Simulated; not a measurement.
Single-point calculation of Hf

Hf (Im-3m, 1 atom in the cell), computed with DFT, LDA, all-electron PAW with datasets made for the crystal, scalar-relativistic, no spin polarisation.

Its volume is 0.50 times that of the source entry. It belongs to a series of runs on one base structure; here: volume scaled by 0.5, crystal datasets.

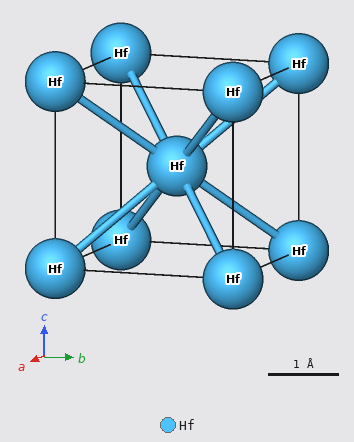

**Figure 1.** The input geometry (ball-and-stick view of the cell 2 times as large as that of the calculation, set on its symmetry axes, seen slightly off an axis). An atom can appear more than once, as a periodic image. Near neighbours in the periodic cell (some may lie outside the picture): Hf has 8 Hf at 2.37 Å.

**Key numbers**

```csv
quantity,value
outcome,converged
space group (tolerance 0.01 Å),Im-3m (229)
electrons in bands (core shells apart),26
free energy,−410000.7742 eV
Fermi energy,44.614 eV
pressure,281.07 GPa
largest force (length of the vector),under 0.001 eV/Å
hardware,"1 thread of Intel Xeon (Sapphire Rapids), 32 GiB of memory available, shared host"
wall time,11 s
peak memory,0.55 GiB
```

**Remarks**

Spin–orbit coupling is left out, which matters for Hf. The cell is under a pressure of 281 GPa at this level, so it is not at its equilibrium volume.

**Input file**
```yaml
crystal:
  lattice:
    - [-1.3667542034, 1.3667542034, 1.3667542034]
    - [1.3667542034, -1.3667542034, 1.3667542034]
    - [1.3667542034, 1.3667542034, -1.3667542034]
  atoms:
    - { symbol: Hf, position: [0.0, 0.0, 0.0] }
kpoints:
  mp_grid: { grid: [17, 17, 17] }
scf:
  occupations: { method: fermi_dirac, width: 0.08 }
hamiltonian:
  xc: lda
  pseudopotentials: { kind: all_electron, datasets: crystal }
output:
  forces: true
  stress: true
  eigenvalues: true
```

Command:
```bash
dft run input.yaml --threads 1 --pin off --max-ram 2048MiB --backend cpu --events-out ev --progress --plain --runs-dir out
```

**The program's output**
```
hamiltonian.pseudopotentials.datasets: crystal makes datasets for this crystal and solves the spheres of its atoms anew in each pass: cutoff 460.0 eV, the density's 1840.0 eV; recipe 54c832fb0c48.33, for an error of 0.50 meV an atom under PBE, 0.5 meV for the cell; an energy difference from a run of another recipe may be off by several times the error for the cell, under r2SCAN by more, where some 0.1 meV an atom stays at smaller errors; Hf in spheres of 1.180 Å, 26 of its electrons in bands
band count auto-derived: 18 (N_el = 26.0; filled up to band 13; 17 by the electrons, moments and atoms)
Engine: dft, x86_64-unknown-linux-gnu
Pseudopotentials: kind: all_electron
Pseudopotential: Hf, paw, valence charge 26, recommended cutoff 460 eV (normal), crystal/all_electron/lda/scalar/gaussian/Hf, Koelling and Harmon's equation, gaussian nucleus
Functional definition: SPW92
  exchange = slater_x
  correlation = pw_c
Crystal: 1 atoms, lattice volume = 10.212 Å³
Basis set: ecut = 460 eV, 225 PW (Γ)
Bands: 18, of which v1, the nominal top of the filled ones, is band 13 counted from 1 (12 counted from 0)
Symmetry: 48 space group operations
Space group: Im-3m (ITA 229), of the structure as read, at distance tolerance 2.2e-5 Å
k-points: 165 of 4913
Non-local potential: Hf, projectors of the file, l = 0: 2, l = 1: 2, l = 2: 1, l = 3: 2
PAW form: soft (Blöchl's): semilocal exchange-correlation on the pseudo side does not see the compensation charge
PAW one-centre angular grid: Hf, 590 points (default); XC on its mesh's 1773 points in the sphere
Initial density: superposition of atomic densities (neutral atoms: chi_scale 0, normalization atom)
Initial wavefunctions: pseudopotential atomic-orbital guess
Functional: x = slater, c = lda
iter 1 solved again at ethr=1.98e-3 eV; its pass at ethr=1.00e-1 eV (dr2=5.15e-1 eV) is discarded
SCF iter   1: F=—  HF=-410001.031599 eV  |F-HF|=—  |Δ(HF+E_count)|=         —  Δρ=8.94e-2  dr2=5.40e-1  ethr=1.98e-3  ⟨swp⟩=2.0  Hψ=14735  notcnv=0
preconditioner: auto → none  [metal: Δε(μ)=0.016 eV  Ē_g=24.377 eV  σ=0.080 eV  W_gap=0.05  n_scr=0 (ndim 8)  ℏωp=56.9 eV  f_vac=0.000  D(μ)=0.57/eV (n_scr^D=0)]
iter 2 solved again at ethr=7.28e-6 eV; its pass at ethr=1.98e-3 eV (dr2=1.89e-3 eV) is discarded
SCF iter   2: F=—  HF=-410000.778094 eV  |F-HF|=—  |Δ(HF+E_count)|=   2.54e-1  Δρ=7.59e-3  dr2=1.90e-3  ethr=7.28e-6  ⟨swp⟩=2.0  Hψ=12747  notcnv=0
SCF iter   3: F=—  HF=-410000.796107 eV  |F-HF|=—  |Δ(HF+E_count)|=   1.80e-2  Δρ=1.31e-2  dr2=1.11e-2  ethr=7.28e-6  ⟨swp⟩=3.0  Hψ=7971  notcnv=0
SCF iter   4: F=—  HF=-410000.772332 eV  |F-HF|=—  |Δ(HF+E_count)|=   2.38e-2  Δρ=3.79e-3  dr2=9.86e-4  ethr=7.28e-6  ⟨swp⟩=3.0  Hψ=9550  notcnv=0
SCF iter   5: F=—  HF=-410000.773466 eV  |F-HF|=—  |Δ(HF+E_count)|=   1.13e-3  Δρ=1.84e-4  dr2=1.80e-6  ethr=3.79e-6  ⟨swp⟩=3.0  Hψ=5471  notcnv=0
SCF iter   6: F=—  HF=-410000.774200 eV  |F-HF|=—  |Δ(HF+E_count)|=   7.35e-4  Δρ=3.22e-4  dr2=2.40e-6  ethr=6.92e-9  ⟨swp⟩=3.0  Hψ=8806  notcnv=0
SCF iter   7: F=—  HF=-410000.774199 eV  |F-HF|=—  |Δ(HF+E_count)|=   9.69e-7  Δρ=7.01e-5  dr2=1.37e-7  ethr=6.92e-9  ⟨swp⟩=3.0  Hψ=7312  notcnv=0
SCF iter   8: F=-410000.774199 eV  HF=-410000.774199 eV  |F-HF|=1.22e-9  |Δ(HF+E_count)|=   9.24e-8  Δρ=7.00e-6  dr2=7.14e-10  ethr=5.27e-10  ⟨swp⟩=3.0  Hψ=6941  notcnv=0
SCF 1 converged in 8 iterations: F = -410000.774198 eV  dr2 = 7.14e-10
  Residual-converged pass: ⟨swp⟩=2.7  Hψ=4531  notcnv=0  max |occ|·‖R‖ = 3.7e-6 eV (tolerance 3.7e-6 eV)  dr2=7.14e-10  dr2_onsite=4.67e-9  max |Δocc| = 1.3e-10
  greatest PAW one-centre occupation: 0.995 electrons in one spin orbital (limit 2), on the Hf atom at site 0 (counted from 0), in its partial waves of l = 3
```

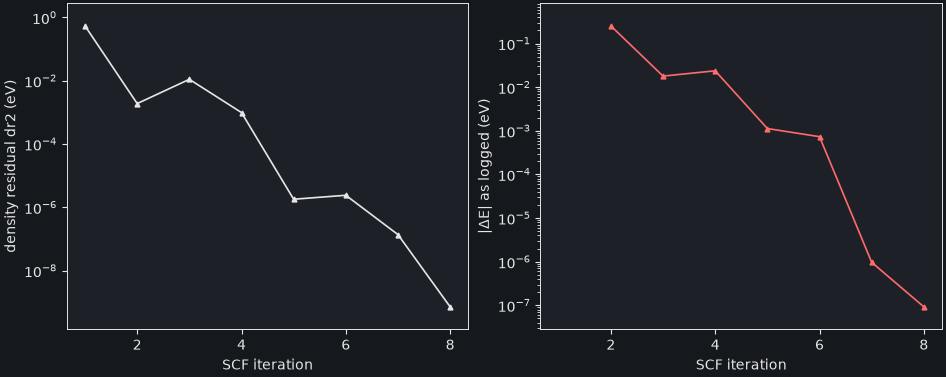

**Figure 2.** Convergence of the self-consistent field: density residual dr2 and size of the energy change against the SCF iteration. The residual comes down, with one marked jump up, by a factor of about 6, at step 3.

```
SCF converged after 8 iterations
Free energy (F): -410000.774198 eV
Harris-Foulkes:  -410000.774198 eV  (|F-HF|=1.22e-9)
Internal energy: -410000.762953 eV  (E = F + TS)
E sigma→0 (E₀):  -410000.768575 eV
Entropy (-TS):   -0.011245 eV (-11.245 meV/atom)
Past the cutoff: the bands carry plane waves up to 1.75 times it, of which those up to 1.5 times it add -0.000466 eV an atom, each by itself; the spheres take 0.000181 eV an atom off the energy for waves past 1.75 times it
By the cutoff:   a pressure is off by up to 0.007 GPa (1.2 times the spheres' own share and the shells' term, over an atom's volume, and 0.004 GPa: a bound that held against runs at twice the plane waves)
Past the cutoffs: a stress includes 0.0030 GPa for waves and charges beyond them, in addition to the slope of what the spheres take
In the spheres:  the bands' charges fall short by 1.2e-6 e at most (sound up to 1e-3)
Fermi energy:    44.614130 eV
--- Per-component energies (eV) ---
  E_band       = 693.666455
  E_kinetic    = 428.653887
  E_local      = -2926.609461  (includes V_loc(G=0)·N_el)
  E_nonlocal   = -994.088724
  E_hartree    = 1637.905206
  E_xc         = -153.954939
  E_vxc        = -201.199994  (∫ρ·V_xc dr)
  E_paw        = -416924.723940  (= ΣΔE_a)
  E_vpaw       = -14300.702532  (= ΣTr[D̂ρ^β])
  E_ewald      = -6479.746292
  E_smearing   = -0.011245  (= −TS)
  E_closure    = 15411.801310  (closes the sum)
  Σ components = -410000.774198   (vs F -410000.774198, Δ=0.00e0)
  The terms above E_closure are by the made datasets' own strengths, without shells solved beside the bands.
--- Forces (eV/Å), atoms counted from 1 ---
  atom   1  Hf     0.00000000    -0.00000000    -0.00000000
  max |Σ_I F_I| component: 2.98e-32 eV/Å
--- Stress (GPa, compression-positive) ---
      281.068755      -0.000000       0.000000
       -0.000000     281.068755      -0.000000
        0.000000      -0.000000     281.068755
  P = ⅓ Tr σ = 281.0688 GPa (2810.688 kbar)
--- Band table (eV; the first three rows and the last of 165) ---
  k-point 0: bands = ["-17.6252", "17.5251", "17.5251", "17.5251", "33.4697", "33.4697", "33.4697", "34.1353", "34.1353", "34.1353", "34.3517", "37.1508", "45.7706", "45.7706", "45.7706", "51.4407"]
  k-point 1: bands = ["-17.5810", "17.2070", "17.4413", "17.5176", "33.4757", "33.4773", "33.4835", "34.1174", "34.1264", "34.1291", "34.3291", "37.5352", "45.5417", "45.7446", "46.1358", "50.9867"]
  k-point 2: bands = ["-17.4528", "16.3498", "17.2066", "17.4961", "33.4927", "33.5023", "33.5243", "34.0696", "34.0932", "34.1129", "34.2823", "38.5127", "44.9340", "45.6145", "47.1971", "50.2727"]
  k-point 164: bands = ["-15.2435", "12.8849", "12.9445", "12.9445", "33.4869", "33.8407", "33.8711", "33.8711", "34.1615", "34.1952", "34.1952", "36.2953", "36.4170", "57.9753", "57.9753", "58.7313"]
```
